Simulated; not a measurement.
# A ladder of methods for CH2F2 (difluoromethane)

The species is CH2F2 (5 atoms), meant as a singlet with charge 0. As SMILES, `FCF`. The coordinates come from a PBE0-D4/def2-TZVP relaxation.

```
atom    x (Å)    y (Å)    z (Å)
   F  -1.0733   0.1912   0.6983
   C   0.0101  -0.0169  -0.0823
   F   1.0905  -0.1792   0.7132
   H  -0.1427  -0.9329  -0.6595
   H   0.1653   0.8642  -0.7111
```

Quantity: the energy change with the C2–H5 bond stretched from 1.094 to 1.640 Å, in eV. The values are calculated.

| level | kind | program | value (eV) | less FCI/STO-3G | CPU time (all runs) |
| --- | --- | --- | --- | --- | --- |
| SVWN5/STO-3G (restricted) | LDA | unnamed code | 1.74 | -0.13 | 0.96 s |
| BLYP/STO-3G (restricted) | GGA | unnamed code | 1.52 | -0.35 | 1.5 s |
| revPBE/STO-3G (restricted) | GGA | unnamed code | 1.57 | -0.30 | 1.5 s |
| r2SCAN/STO-3G (restricted) | meta-GGA | unnamed code | 1.84 | -0.03 | 3.4 s |
| BHLYP/STO-3G (restricted) | global hybrid | unnamed code | 2.38 | +0.51 | 1.4 s |
| r2SCAN0/STO-3G (restricted) | hybrid meta-GGA | unnamed code | 2.19 | +0.32 | 3.4 s |
| B2PLYP/STO-3G (restricted) | double hybrid | unnamed code | 2.10 | +0.23 | 2 s |
| MP2/STO-3G (restricted) | perturbation theory | unnamed code | 2.28 | +0.41 | 0.13 s |
| BCCD(T)/STO-3G (restricted) | coupled cluster or CI | unnamed code | 1.89 | +0.02 | 0.26 s |
| FCI/STO-3G | exact in the basis | unnamed code | 1.87 | 0.00 | 5.2 s |

FCI/STO-3G is exact within its basis and frozen core, so for wave-function methods in that basis the difference is their error; functionals converge differently with the basis, so for them it is only a difference. The first shape isn't each level's own minimum. The values span 1.52 to 2.38 eV. All rows use very small basis sets, so even the best lies far from the true value. CPU times are rough (shared hosts): they show what a rung costs within a factor of a few.

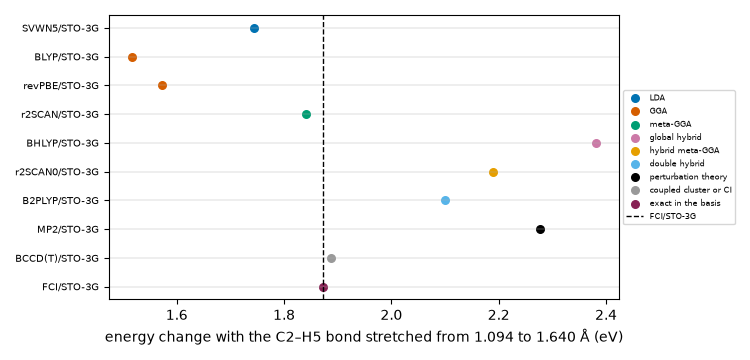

The values of the table, level by level.

Hardware used for the timed runs behind this: one thread of Arm Neoverse V2. The machines were shared, and the program was a development build.
